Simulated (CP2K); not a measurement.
# PM3 run of CH3F2Si (SMILES C[Si](F)F)

Aim: the energy change on altering one bond length of CH3F2Si at PM3, from 2 runs. 

Program for the calculation: CP2K 2026.2.

1 further run of the same task is left out (set aside as unsound or not needed).

## 1. The structure to begin with

The species is CH3F2Si (7 atoms), meant as a doublet with charge 0. As SMILES, `C[Si](F)F`. The shape is that of a PBE0-D4/def2-TZVP optimisation.

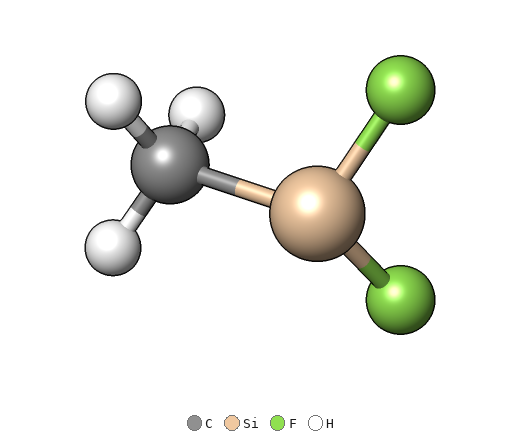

Viewed from a chosen angle; carbon grey, silicon light orange, fluorine green, hydrogen white.

## 2. The energy at PM3

Contents of molecule.xyz:

```xyz
7

C     -0.274200     0.729000    -0.218000
Si     0.785100    -0.790400    -0.045500
F      1.077400    -1.037600     1.505800
F     -0.050900    -2.056800    -0.546000
H     -0.539200     0.893800    -1.263500
H      0.252700     1.607700     0.157300
H     -1.189800     0.586300     0.364200
```

Contents of qs.inp:

```
&GLOBAL
  PROJECT qs
  RUN_TYPE ENERGY
  PRINT_LEVEL MEDIUM
&END GLOBAL

&FORCE_EVAL
  METHOD QS
  &DFT
    CHARGE 0
    MULTIPLICITY 2
    UNRESTRICTED_KOHN_SHAM T
    &QS
      METHOD PM3
      EPS_DEFAULT 1.0E-10
      &SE
        &COULOMB
          CUTOFF [angstrom] 50
          RC_RANGE [angstrom] 0
        &END COULOMB
        &EXCHANGE
          CUTOFF [angstrom] 50
          RC_RANGE [angstrom] 0
        &END EXCHANGE
      &END SE
    &END QS
    &POISSON
      PERIODIC NONE
      POISSON_SOLVER ANALYTIC
    &END POISSON
    &SCF
      SCF_GUESS ATOMIC
      EPS_SCF 1.0E-06
      MAX_SCF 80
      &DIAGONALIZATION
        ALGORITHM STANDARD
      &END DIAGONALIZATION
      &MIXING
        METHOD DIRECT_P_MIXING
        ALPHA 0.4
      &END MIXING
    &END SCF
    &PRINT
      &MOMENTS
        PERIODIC F
        REFERENCE COM
        MAX_MOMENT 1
      &END MOMENTS
      &MO ON
        ENERGIES T
        OCCUPATION_NUMBERS T
        NDIGITS 6
        &EACH
          QS_SCF 0
        &END EACH
        ADD_LAST NUMERIC
      &END MO
      &HIRSHFELD OFF
      &END HIRSHFELD
    &END PRINT
  &END DFT
  &SUBSYS
    &CELL
      ABC [angstrom] 10.3 11.7 10.8
      PERIODIC NONE
    &END CELL
    &TOPOLOGY
      COORD_FILE_NAME molecule.xyz
      COORD_FILE_FORMAT XYZ
      &CENTER_COORDINATES
      &END CENTER_COORDINATES
    &END TOPOLOGY
  &END SUBSYS
&END FORCE_EVAL
```

Launch:

```bash
$ OMP_NUM_THREADS=1 cp2k.psmp -i qs.inp -o qs.out
```

Log:

```text
CP2K| version string:                                       CP2K version 2026.2
[...]
 GLOBAL| Method name                                                        CP2K
[...]
 GLOBAL| Run type                                                         ENERGY
[...]
                             - Atoms:                                          7
[...]
                             - Spherical basis functions:                     19
[...]
 Number of electrons:                                                         13
[...]
     1 P_Mix/Diag. 0.40E+00    0.0     0.40127893       -37.3002308360 -3.73E+01
[...]
    18 DIIS/Diag.  0.20E-06    0.0     0.00000044       -41.2085910226 -3.04E-11
  *** SCF run converged in    18 steps ***
  Core-core repulsion energy [eV]:                           1277.36062100529853
  Core Hamiltonian energy [eV]:                             -1910.99708294406946
  Two-electron integral energy [eV]:                         -975.41265313208589
  Electronic energy [eV]:                                   -2398.70340951011258
  Total energy [eV]:                                        -1121.34278850481383
  Atomic reference energy [eV]:                              1113.79952294102691
  Heat of formation [kcal/mol]:                              -173.95185012459666
[...]
 SE_DIPOLE| Moment [Debye]         -0.13744330      -1.37830475       0.75992332
 SE_DIPOLE| Derivative [a.u.]       0.00000000       0.00000000       0.00000000
 ENERGY| Total FORCE_EVAL ( QS ) energy [hartree]            -41.208591022636952
[...]
```

It took 1.8 s on 1 thread of Intel Xeon at 2.50GHz (Skylake/Cascade Lake), shared host; peak memory 0.25 GiB.

## 3. The distorted shape

Contents of molecule.xyz:

```xyz
7

C     -0.433116     0.956941    -0.243878
Si     0.785100    -0.790400    -0.045500
F      1.077400    -1.037600     1.505800
F     -0.050900    -2.056800    -0.546000
H     -0.698116     1.121741    -1.289378
H      0.093784     1.835641     0.131422
H     -1.348716     0.814241     0.338322
```

Contents of molecule.inp:

```
&GLOBAL
    PROJECT molecule
    RUN_TYPE ENERGY
    PRINT_LEVEL MEDIUM
&END
&FORCE_EVAL
    METHOD QUICKSTEP
    &DFT
        CHARGE 0
        MULTIPLICITY 2
        LSD T
        ! Quickstep
        &QS
            METHOD PM3
            EPS_DEFAULT 1.0E-10
            &SE
                &COULOMB
                    CUTOFF [angstrom] 50
                    RC_RANGE [angstrom] 0
                &END
                &EXCHANGE
                    CUTOFF [angstrom] 50
                    RC_RANGE [angstrom] 0
                &END
            &END
        &END
        ! no periodic images
        &POISSON
            PERIODIC NONE
            POISSON_SOLVER ANALYTIC
        &END
        &SCF
            SCF_GUESS ATOMIC
            EPS_SCF 1.0E-06
            MAX_SCF 80
            &DIAGONALIZATION
                ALGORITHM STANDARD
            &END
            &MIXING
                METHOD DIRECT_P_MIXING
                ALPHA 0.4
            &END
        &END
        &PRINT
            &MOMENTS
                PERIODIC F
                REFERENCE COM
                MAX_MOMENT 1
            &END
            &MO ON
                ENERGIES T
                OCCUPATION_NUMBERS T
                NDIGITS 6
                &EACH
                    QS_SCF 0
                &END
                ADD_LAST NUMERIC
            &END
            &HIRSHFELD OFF
            &END
        &END
    &END
    &SUBSYS
        ! vacuum box
        &CELL
            ABC [angstrom] 10.4 11.9 10.8
            PERIODIC NONE
        &END
        &TOPOLOGY
            COORD_FILE_NAME molecule.xyz
            COORD_FILE_FORMAT XYZ
            &CENTER_COORDINATES
            &END
        &END
    &END
&END
```

Launch:

```bash
$ OMP_NUM_THREADS=1 cp2k.psmp -i molecule.inp > molecule.out 2>&1
```

Log:

```text
CP2K| version string:                                       CP2K version 2026.2
[...]
 GLOBAL| Method name                                                        CP2K
[...]
 GLOBAL| Run type                                                         ENERGY
[...]
                             - Atoms:                                          7
[...]
                             - Spherical basis functions:                     19
[...]
 Number of electrons:                                                         13
[...]
     1 P_Mix/Diag. 0.40E+00    0.0     0.40823232       -37.3468421623 -3.73E+01
[...]
    20 DIIS/Diag.  0.38E-06    0.0     0.00000033       -41.1944292109 -1.43E-11
  *** SCF run converged in    20 steps ***
  Core-core repulsion energy [eV]:                           1239.10310868069109
  Core Hamiltonian energy [eV]:                             -1907.56399470182669
  Two-electron integral energy [eV]:                         -904.99307997703386
  Electronic energy [eV]:                                   -2360.06053469034350
  Total energy [eV]:                                        -1120.95742600965241
  Atomic reference energy [eV]:                              1113.79952294102691
  Heat of formation [kcal/mol]:                              -165.06517916821826
[...]
 SE_DIPOLE| Moment [Debye]         -0.26774104      -1.03828200       0.66270996
 SE_DIPOLE| Derivative [a.u.]       0.00000000       0.00000000       0.00000000
 ENERGY| Total FORCE_EVAL ( QS ) energy [hartree]            -41.194429210904303
[...]
```

Run time: 1.6 s. Hardware: 1 thread of Intel Xeon at 2.50GHz (Skylake/Cascade Lake), shared host; peak memory 0.25 GiB.

## 4. Outcome

At PM3:

```
                                                          quantity            value
                                         first shape: total energy     -41.20859 Eh
                                        first shape: dipole moment           1.58 D
                   first shape: HOMO energy (highest over α and β)         -8.02 eV
                                    first shape: heat of formation  -174.0 kcal/mol
                                     distorted shape: total energy     -41.19443 Eh
                                    distorted shape: dipole moment           1.26 D
               distorted shape: HOMO energy (highest over α and β)         -8.13 eV
                                distorted shape: heat of formation  -165.1 kcal/mol
energy change with the C1–Si2 bond stretched from 1.860 to 2.139 Å         0.385 eV
```

With the C1–Si2 bond stretched from 1.860 to 2.139 Å the energy rises by 0.39 eV (8.9 kcal/mol). The first shape isn't relaxed at this level, so the change isn't measured from a minimum.
